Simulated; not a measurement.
# One crystal, many levels of theory: SbAs (honeycomb multilayer)

Wanted: a ladder of band gaps for SbAs (honeycomb multilayer), from density functionals to G0W0.

Calculated with an electronic-structure code; density functionals, hybrids and G0W0, plane waves, PAW.

### Step 1. Set-up

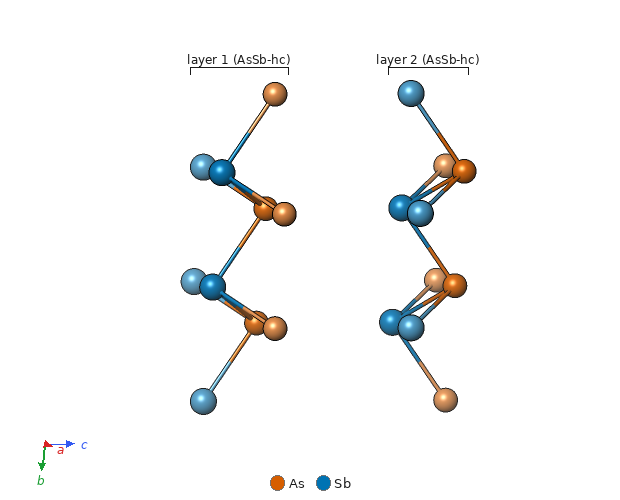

Start, viewed from the side, with the c axis across the page; arsenic orange, antimony blue. 1×2×1 cells are drawn. Some periodic images of atoms are drawn too.

The cell holds 4 atoms: 2 As and 2 Sb. Its edges and angles: a = 3.832 Å, b = 3.832 Å, c = 37.000 Å, α = 90.0°, β = 90.0°, γ = 120.0°. Regions: layer 1 (AsSb-hc), 2 atoms (1 As and 1 Sb); layer 2 (AsSb-hc), 2 atoms (1 As and 1 Sb). Vacuum lies along c.

The structure was relaxed with PBE-D3(BJ). At the settings of the band run the largest force is still 0.07 eV/Å. The runs that relaxed it are not among those shown. Spin-orbit coupling is left out unless a step names it. The Coulomb interaction is cut off across the vacuum.

The logs state that the PAW files were generated under PBE.

### Step 2. PBE on the 6×6×1 mesh

Levels along a band path and on the mesh show where this functional puts the band edges.

This step: DFT, PBE, plane waves, PAW; PAW set soft_1.

input.yaml reads:

```yaml
crystal:
  lattice:
    - [3.8319398262, 0.0, 0.0]
    - [-1.9159699131, 3.3185572352, 0.0]
    - [0.0, 0.0, 37.0]
  atoms:
    - { symbol: As, position: [0.3333333333, 0.6666666667, 0.4474723202] }
    - { symbol: Sb, position: [0.6666666667, 0.3333333333, 0.4064877876] }
    - { symbol: As, position: [0.6666666667, 0.3333333333, 0.5935122124] }
    - { symbol: Sb, position: [0.3333333333, 0.6666666667, 0.5525328029] }
  periodic: [true, true, false]
kpoints:
  mp_grid: { grid: [6, 6, 1] }
  band_path:
    path:
      - [0, 0, 0]
      - [0.5, 0, 0]
      - [0.3333333333333, 0.3333333333333, 0]
      - [0, 0, 0]
    npoints: 10
hamiltonian:
  xc: pbe
  pseudopotentials: { kind: paw, paw: { folder: soft_1 } }
scf:
  occupations: { method: fermi_dirac, width: 0.02 }
  n_extra_bands: 5
output:
  eigenvalues: true
  forces: true
  stress: true
  write_density: true
  write_potential: true
  elf: true
  volumetric_format: npy
```

The run is started by

```console
> dft run input.yaml --threads 4 --pin off --max-ram 17510MiB --backend cpu --events-out ev --progress --plain --runs-dir out
```

Numbers of over 12 decimals in the logs are rounded to 6 here.

What it wrote:

```text
scf.n_extra_bands = 5 over 30 filled bands (N_el = 60.0): the run solves 35 bands
Engine: dft, aarch64-unknown-linux-gnu
Pseudopotentials: kind: paw
Pseudopotential: As, paw, valence charge 15, recommended cutoff 420 eV (normal), soft_1/As.paw
Pseudopotential: Sb, paw, valence charge 15, recommended cutoff 420 eV (normal), soft_1/Sb.paw
Functional definition: PBE
  parameter kappa = 0.804
  parameter beta = 0.066725
  exchange = pbe_x(kappa = kappa, mu = beta*pi^2/3)
  correlation = pbe_c(beta = beta)
Crystal: 4 atoms, lattice volume = 470.511 Å³
Basis set: ecut = 420 eV, 9147 PW (Γ), exchange–correlation on 54×54×500 points (8 copies of the dense FFT grid, shifted against one another)
Bands: 35, of which v1, the nominal top of the filled ones, is band 30 counted from 1 (29 counted from 0)
Symmetry: 6 space group operations
Space group: P3m1 (ITA 156), of the structure as read, at distance tolerance 7.8e-5 Å
k-points: 7 of 36 (time reversal used)
Non-local potential: As, projectors of the file, l = 0: 2, l = 1: 2, l = 2: 3, l = 3: 1
Non-local potential: Sb, projectors of the file, l = 0: 2, l = 1: 2, l = 2: 2, l = 3: 1
PAW form: soft (Blöchl's): semilocal exchange-correlation on the pseudo side does not see the compensation charge
PAW one-centre angular grid: As, 590 points (default); XC on 64 Gauss nodes
PAW one-centre angular grid: Sb, 590 points (default); XC on 64 Gauss nodes
Initial density: superposition of atomic densities (neutral atoms: chi_scale 0, normalization atom)
Initial wavefunctions: pseudopotential atomic-orbital guess
Functional: x = pbe(κ = 0.804, μ = 0.219515), c = pbe(β = 0.066725)
iter 1 solved again at ethr=2.55e-3 eV; its pass at ethr=3.10e-3 eV (dr2=1.53e0 eV) is discarded
SCF iter   1: F=—  HF=-22681.400233 eV  |F-HF|=—  |Δ(HF+E_count)|=         —  Δρ=1.25e-2  dr2=1.57e0  ethr=2.55e-3  ⟨swp⟩=1.0  Hψ=1671  notcnv=0
preconditioner: auto → Resta (q_TF=auto, 1.936 Å⁻¹)  ε∞=1.9  [insulator: Δε(μ)=1.209 eV  Ē_g=7.892 eV  σ=0.020 eV  W_gap=1.00  n_scr=52 (ndim 8)  ℏωp=7.7 eV  f_vac=0.701  D(μ)=0.00/eV (n_scr^D=0)  ε∞_Penn≈1.9  vacuum switching on, ρ_ref=4.5e-3 e/Å³]
SCF iter   2: F=—  HF=-22681.510021 eV  |F-HF|=—  |Δ(HF+E_count)|=   1.10e-1  Δρ=8.43e-3  dr2=5.39e0  ethr=2.55e-3  ⟨swp⟩=4.9  Hψ=686  notcnv=0  defer=6  recentre
preconditioner: auto → LDOS  [insulator: Δε(μ)=0.313 eV  Ē_g=7.654 eV  σ=0.020 eV  W_gap=0.67  n_scr=52 (ndim 8)  ℏωp=7.7 eV  f_vac=0.702  D(μ)=3.72/eV (n_scr^D=14)  ε∞_Penn≈2.0  β→1.0]
SCF iter   3: F=—  HF=-22681.257573 eV  |F-HF|=—  |Δ(HF+E_count)|=   2.52e-1  Δρ=7.91e-3  dr2=5.19e-1  ethr=2.55e-3  ⟨swp⟩=4.0  Hψ=426  notcnv=0  defer=3
SCF iter   4: F=—  HF=-22681.196695 eV  |F-HF|=—  |Δ(HF+E_count)|=   6.09e-2  Δρ=1.32e-3  dr2=5.76e-2  ethr=8.65e-4  ⟨swp⟩=3.7  Hψ=452  notcnv=0  defer=6
SCF iter   5: F=—  HF=-22681.196428 eV  |F-HF|=—  |Δ(HF+E_count)|=   2.67e-4  Δρ=1.34e-3  dr2=1.00e-1  ethr=9.59e-5  ⟨swp⟩=4.9  Hψ=424  notcnv=0  defer=7
SCF iter   6: F=—  HF=-22681.186847 eV  |F-HF|=—  |Δ(HF+E_count)|=   9.58e-3  Δρ=4.57e-4  dr2=1.21e-2  ethr=9.59e-5  ⟨swp⟩=3.3  Hψ=328  notcnv=0  defer=6
SCF iter   7: F=—  HF=-22681.185714 eV  |F-HF|=—  |Δ(HF+E_count)|=   1.13e-3  Δρ=1.62e-4  dr2=6.63e-4  ethr=2.01e-5  ⟨swp⟩=3.9  Hψ=380  notcnv=0  defer=6
SCF iter   8: F=—  HF=-22681.185615 eV  |F-HF|=—  |Δ(HF+E_count)|=   9.85e-5  Δρ=5.44e-5  dr2=5.03e-5  ethr=1.11e-6  ⟨swp⟩=2.4  Hψ=361  notcnv=0  defer=6
SCF iter   9: F=—  HF=-22681.185598 eV  |F-HF|=—  |Δ(HF+E_count)|=   1.69e-5  Δρ=1.96e-5  dr2=8.45e-6  ethr=8.39e-8  ⟨swp⟩=3.4  Hψ=457  notcnv=0  defer=6
SCF iter  10: F=—  HF=-22681.185596 eV  |F-HF|=—  |Δ(HF+E_count)|=   2.25e-6  Δρ=7.39e-6  dr2=2.03e-7  ethr=1.41e-8  ⟨swp⟩=2.6  Hψ=311  notcnv=0  defer=6
SCF iter  11: F=—  HF=-22681.185596 eV  |F-HF|=—  |Δ(HF+E_count)|=   5.84e-8  Δρ=2.67e-6  dr2=1.88e-7  ethr=1.67e-10  ⟨swp⟩=22.3  Hψ=2419  notcnv=0
SCF iter  12: F=-22681.185596 eV  HF=-22681.185596 eV  |F-HF|=2.98e-8  |Δ(HF+E_count)|=   1.38e-8  Δρ=9.53e-7  dr2=3.85e-8  ethr=1.67e-10  ⟨swp⟩=10.4  Hψ=1944  notcnv=0
SCF 1 converged in 12 iterations: F = -22681.185596 eV  dr2 = 3.85e-8
[...]
NSCF: frozen V_eff on 31 k-points
WARN: The output density's exchange-correlation potential varies sharply where the density is thin. Do not read a vacuum level from v_tot or v_xc, or from such a field of the output density. On a cell that repeats whose density bears no net charge and no dipole along the vacuum's axis use v_es (v_loc + v_h of the components); under efield.dipole_correction with no amplitude use v_es + v_field, which holds any externa [...]
SCF converged after 12 iterations
Free energy (F): -22681.185596 eV
Harris-Foulkes:  -22681.185596 eV  (|F-HF|=2.98e-8)
Internal energy: -22681.185596 eV  (E = F + TS)
E sigma→0 (E₀):  -22681.185596 eV
Fermi energy:    -4.457543 eV
--- Per-component energies (eV) ---
  E_band       = -1671.232552
  E_kinetic    = 517.394535
  E_local      = -161821.262920  (includes V_loc(G=0)·N_el)
  E_nonlocal   = -6.744257
  E_hartree    = 80451.775973
  E_xc         = -336.592846
  E_vxc        = -326.148329  (∫ρ·V_xc dr)
  E_paw        = -13113.700890  (= ΣΔE_a)
  E_vpaw       = -938.022222  (= ΣTr[D̂ρ^β])
  E_aug_tail   = 0.000264  (compensation charges beyond the density's cutoff)
  E_ewald      = 71627.944544
  E_smearing   = -0.000000  (= −TS)
  E_closure    = 0.000000  (closes the sum)
  Σ components = -22681.185596   (vs F -22681.185596, Δ=0.00e0)
--- Forces (eV/Å), atoms counted from 1 ---
  atom   1  As     0.00000000     0.00000000    -0.05420132
  atom   2  Sb     0.00000000     0.00000000    -0.06444067
  atom   3  As     0.00000000     0.00000000     0.04887506
  atom   4  Sb     0.00000000     0.00000000     0.06979655
  max |Σ_I F_I| component: 2.96e-5 eV/Å
--- 2D stress c σ (N/m, compression-positive) ---
        1.392751      -0.000000       0.000000
       -0.000000       1.392751       0.000000
        0.000000       0.000000       0.000000
  P = ½ c Tr σ = 1.3928 N/m
--- Band table (eV; the first three rows and the last of 7) ---
  k-point 0: bands = [... 26 lower, -5.1840, -5.1628, -4.9727, -4.9727, -3.4259, -2.9186, -1.8656, -1.8656, ... 1 higher]
  k-point 1: bands = [... 26 lower, -6.1036, -5.7684, -5.5582, -5.0550, -3.1268, -2.7901, -1.5740 (-1.5740°), -1.3855, ... 1 higher]
  k-point 2: bands = [... 26 lower, -6.5629, -6.3537, -6.2529, -5.6006, -3.9214, -3.3262, -1.9004, -1.2489, ... 1 higher]
  k-point 6: bands = [... 26 lower, -7.5005, -7.1108, -6.9029, -6.5620, -3.7079, -3.1988, -1.6622, -1.5319, ... 1 higher]
  ° read free of the cell's end (the report's vacuum.weakly_bound_levels)
```

The job ended after 17 s (4 threads of Arm Neoverse N1, shared host; peak memory 0.88 GiB).

This step gave:

```yaml
filled_bands: 30
gap: 1.051 eV
valence_top_at: Γ
conduction_bottom_at: k = (0.000, 0.333, 0.000)
least_direct_gap: 1.477 eV
cell_height: 37 Å
thickness_between_outer_atoms: 6.920 Å
ionisation_potential_top_face: 5.245 eV
electron_affinity_top_face: 4.193 eV
```

Over mesh and path the gap is 1.051 eV, from k = Γ to k = (0.000, 0.333, 0.000). The least direct gap found is 1.477 eV, at k = (0.250, 0.000, 0.000). The program's warnings for this run: xc potential rough in thin density.

### Step 3. PBE+SOC on the 6×6×1 mesh

This run has two-component orbitals with spin-orbit coupling.

This step: DFT, PBE with spin-orbit coupling, plane waves, PAW; PAW set soft_1.

input.yaml, as its differences from that of step 2:

```diff
@@ -15,13 +15,17 @@
     path:
-      - [0, 0, 0]
-      - [0.5, 0, 0]
-      - [0.3333333333333, 0.3333333333333, 0]
-      - [0, 0, 0]
-    npoints: 10
+      - [0.0, 0.0, 0.0]
+      - [0.5, 0.0, 0.0]
+      - [0.3333333333, 0.3333333333, 0.0]
+      - [0.0, 0.3333333333, 0.0]
+      - [0.25, 0.0, 0.0]
+    npoints: 1
 hamiltonian:
   xc: pbe
-  pseudopotentials: { kind: paw, paw: { folder: soft_1 } }
+  pseudopotentials: { kind: paw_fr, paw: { folder: soft_1 } }
 scf:
   occupations: { method: fermi_dirac, width: 0.02 }
-  n_extra_bands: 5
+  n_extra_bands: 10
+magnetization:
+  noncollinear: true
+  spin_orbit: true
 output:
@@ -30,5 +34 @@
   stress: true
-  write_density: true
-  write_potential: true
-  elf: true
-  volumetric_format: npy
```

What it wrote:

```text
[...]
non-collinear run that drives no moment, with spin-orbit: no starting moment large enough to seed its density (crystal.atoms[].spin), no starting occupations that ask for one, no magnetisation constraint and no magnetic field, so the semilocal B_xc is pinned to zero
Crystal: 4 atoms, lattice volume = 470.511 Å³
Basis set: ecut = 420 eV, 9147 PW (Γ), exchange–correlation on 54×54×500 points (8 copies of the dense FFT grid, shifted against one another)
Bands: 70, of which v1, the nominal top of the filled ones, is band 60 counted from 1 (59 counted from 0)
Symmetry: 6 space group operations + 6 with time reversal
[...]
k-points: 7 of 36 (time reversal used)
Projection manifold: j_resolved (fully-relativistic pseudo-atomic orbitals)
[...]
atom   1  As     0.00000000     0.00000000    -0.04986942
  atom   2  Sb     0.00000000     0.00000000    -0.06756966
  atom   3  As     0.00000000     0.00000000     0.05166053
  atom   4  Sb     0.00000000     0.00000000     0.06577733
  max |Σ_I F_I| component: 1.23e-6 eV/Å
--- 2D stress c σ (N/m, compression-positive) ---
        1.435097       0.000000       0.000000
        0.000000       1.435097       0.000000
        0.000000       0.000000       0.000000
  P = ½ c Tr σ = 1.4351 N/m
--- Band table (eV; the first three rows and the last of 7) ---
  k-point 0: bands = [... 56 lower, -4.9709, -4.9709, -4.8032, -4.8032, -3.4441, -3.4441, -2.9622, -2.9622, ... 6 higher]
  k-point 1: bands = [... 56 lower, -5.5596, -5.5586, -5.0443, -5.0007, -3.1569, -3.1260, -2.8327, -2.7919, ... 6 higher]
  k-point 2: bands = [... 56 lower, -6.1890, -6.1621, -5.6188, -5.5419, -3.9455, -3.8894, -3.3650, -3.2917, ... 6 higher]
  k-point 6: bands = [... 56 lower, -6.9505, -6.8547, -6.6021, -6.5106, -3.7282, -3.6827, -3.2188, -3.1769, ... 6 higher]
  ° read free of the cell's end (the report's vacuum.weakly_bound_levels)
[key lines of the parts left out:]
SCF converged after 10 iterations
Magnetization: |M| = 0.0000 μB,  M = (+0.0000, +0.0000, +0.0000) μB
Free energy (F): -22686.255880 eV
Fermi energy:    -4.385939 eV
```

It took 53 s on 4 threads; peak memory 2.5 GiB; 3.5 min of CPU time.

This step gave:

```yaml
gap: 0.8578 eV
valence_top_at: Γ
conduction_bottom_at: k = (0.000, 0.333, 0.000)
least_direct_gap: 1.359 eV
cell_height: 37 Å
thickness_between_outer_atoms: 6.920 Å
ionisation_potential_top_face: 5.069 eV
electron_affinity_top_face: 4.211 eV
```

Over mesh and listed points the gap is 0.858 eV, from k = Γ to k = (0.000, 0.333, 0.000). The least direct gap found is 1.359 eV, at k = Γ. PBE+SOC against PBE: 0.858 − 1.051 = −0.193 eV, with the same mesh, set of files (read in its fully relativistic form for the spin-orbit run) and cutoff, and both edges at the same k points. The spin-orbit run sees mesh and listed points alone, so its gap is an upper bound: the coupling can move an edge off these points, the more so as this crystal has no centre of inversion, and the change over the zone, its sign included where it is small, is not known.

### Step 4. HSE06 on the 6×6×1 mesh

HSE06 mixes in a quarter of exact exchange at short range.

This step: DFT, HSE06, plane waves, PAW; PAW set soft_1.

input.yaml, the sections that differ from step 3:

```yaml
hamiltonian:
  xc: hse06
  pseudopotentials: { kind: paw, paw: { folder: soft_1 } }
scf:
  occupations: { method: fixed }
  n_extra_bands: 5
output:
  eigenvalues: true
# crystal, kpoints: as in step 3
# magnetization: removed
```

What it wrote:

```text
[...]
davidson cushion auto → on  (no smearing: the cushion is to keep the highest requested band from converging to the state above it; pin scf.eigensolver.cushion to override)
Crystal: 4 atoms, lattice volume = 470.511 Å³
Basis set: ecut = 420 eV, 9147 PW (Γ)
Bands: 35, of which v1, the nominal top of the filled ones, is band 30 counted from 1 (29 counted from 0)
Symmetry: 6 space group operations
[...]
k-points: 7 of 36 (time reversal used)
[...]
k-point 0: bands = [... 26 lower, -5.6206, -5.5498, -5.3605, -5.3605, -3.1520, -2.6115, -1.5869, -1.5869, ... 1 higher]
  k-point 1: bands = [... 26 lower, -6.6082, -6.2573, -5.9984, -5.4501, -2.9333, -2.5513, -1.2480, -1.0502, ... 1 higher]
  k-point 2: bands = [... 26 lower, -7.1390, -6.8812, -6.7734, -6.0202, -3.8064, -3.1692, -1.6397, -0.9371, ... 1 higher]
  k-point 6: bands = [... 26 lower, -8.1689, -7.7101, -7.5061, -7.0926, -3.6015, -3.0325, -1.3520, -1.2292, ... 1 higher]
  the weakly bound empty levels are not read free of the cell's end (exact_exchange)
[key lines of the parts left out:]
Free energy (F): -22691.917551 eV
Fermi energy:    -5.360469 eV
```

Wall time 4.8 min (4 threads); peak memory 7.5 GiB.

Numbers from this step:

* gap: 1.554 eV
* valence top at: Γ
* conduction bottom at: k = (0.000, 0.333, 0.000)
* least direct gap: 2.023 eV
* ionisation potential (top face): 5.663 eV
* electron affinity (top face): 4.109 eV
* exact-exchange fraction: 0.25

Over mesh and listed points the gap is 1.554 eV, from k = Γ to k = (0.000, 0.333, 0.000). The least direct gap found is 2.023 eV, at k = (0.250, 0.000, 0.000). HSE06 against PBE: 1.554 − 1.051 = +0.503 eV, with the same mesh, files and cutoff, and both edges at the same k points. The program's warnings for this run: metallic iterate.

[end of part 1 of 2]

[Paths, hosts, dates, memory and timing lines, banners, echoed tables and standing remarks are left out of the program output.]

[Logs are printed without paths, hosts, clocks, repeated set-up lines and the standing remarks that a program may print on its own settings, such as how far it seeks lower states.]

[Runs of the session that timed out or met a known fault of the program may be left out.]

[Cells called generated may have been cut or substituted from an entry of the Crystallography Open Database or the Materials Project.]

[Hosts, paths, dates, database ids (printed as entryN), source tags and the programs' standing remarks are cut or masked in the printed files.]
